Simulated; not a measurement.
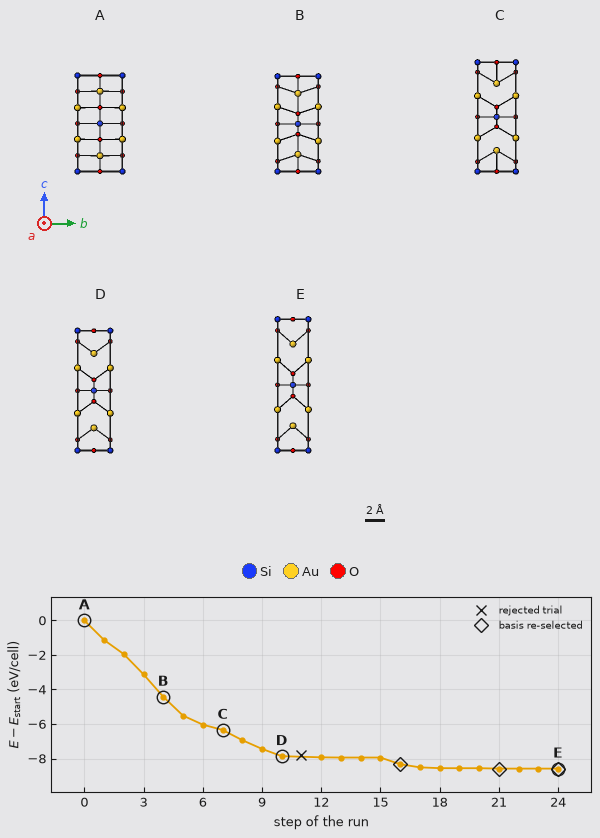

Frames of a relaxation of solid SiAu2O3 (built on the NaPr2Se3-71 type type), marked on the history of the run. Style: ball-and-stick. Shown: the conventional cell (2 times the calculation's cell), along the a axis. Lengths and directions refer to the drawn axes.

These are results of DFT, PBEsol, plane waves, PAW, not measurements.

The input:
```yaml
crystal:
  lattice:
    - [-1.71926233, 2.43456009, 5.20942102]
    - [1.71926233, -2.43456009, 5.20942102]
    - [1.71926233, 2.43456009, -5.20942102]
  atoms:
    - { symbol: Si, position: [0.0, 0.0, 0.0] }
    - { symbol: Au, position: [0.66414426, 0.66414426, 0.0] }
    - { symbol: Au, position: [0.33585574, 0.33585574, 0.0] }
    - { symbol: O, position: [0.5, 0.0, 0.5] }
    - { symbol: O, position: [0.16675615, 0.66675615, 0.5] }
    - { symbol: O, position: [0.83324385, 0.33324385, 0.5] }
kpoints:
  mp_grid: { grid: [8, 8, 8] }
hamiltonian:
  xc: pbesol
scf:
  occupations: { method: fermi_dirac, width: 0.03 }
relax:
  f_tol: 0.01
  cell: {}
  max_steps: 120
```

Run as
```bash
dft run input.yaml --threads 2 --pin off --max-ram 2211MiB --backend cpu --events-out ev --progress --plain --runs-dir out
```

> Describe the path.

The largest moves relative to the cell, 1.16 Å, are those of O5 and O6. O6 goes along +c. By element the largest moves are O 1.16 Å, Au 0.35 Å. Si stays in place. Cell: a 3.439 → 2.798 Å (−18.6 %), b 4.869 → 3.344 Å (−31.3 %), c 10.419 → 14.240 Å (+36.7 %). Volume −23.6 %. Near-neighbour distances that change, for instance: Au2–O6 2.462 → 3.509 Å, Si1–Au2 3.499 → 4.435 Å, Si1–O4 2.435 → 1.672 Å, Si1–Si1 3.439 → 2.798 Å. Near contacts open, among them: Au2–O6 (2.46 → 3.51 Å), Au3–O5 (2.46 → 3.51 Å). Bond angles that change, for instance: O5–Au2–O5 178.7° → 97.5°, Au2–O5–Au2 178.7° → 97.5°. The space group stays Immm (No. 71). Over 20 accepted moves (24 points after the start) the energy falls by 8.584 eV per cell of the calculation. The largest force component goes from 1 to 0.00028 eV/Å. The pressure goes from −17.79 to 0.00 GPa. The line search rejected the trial step at point 11 of the run, counted from 0. At 3 points the geometry stayed and the basis and grid were re-selected for the new cell (energy shift of 0.387 eV per cell of the calculation at most each time). Energy changes below include the shifts from bases selected anew. From step 0 to 4: O atoms move most (0.61 Å), volume −23.2 %, energy −4.424 eV per cell of the calculation. From step 4 to 7: O atoms move most (0.21 Å), volume −4.1 %, energy −1.919 eV per cell of the calculation. From step 7 to 10: Au atoms move most (0.05 Å), volume −0.3 %, energy −1.520 eV per cell of the calculation. From step 10 to 24: O atoms move most (0.06 Å), volume +4.0 %, energy −0.721 eV per cell of the calculation.

Cost: a run of the PBEsol relaxation behind this (6 atoms in its input) took 4.8 min of wall time on 2 threads of Arm Neoverse N1, with a peak memory of 0.52 GiB. The host was shared, so the time is rough. The program was a development build.
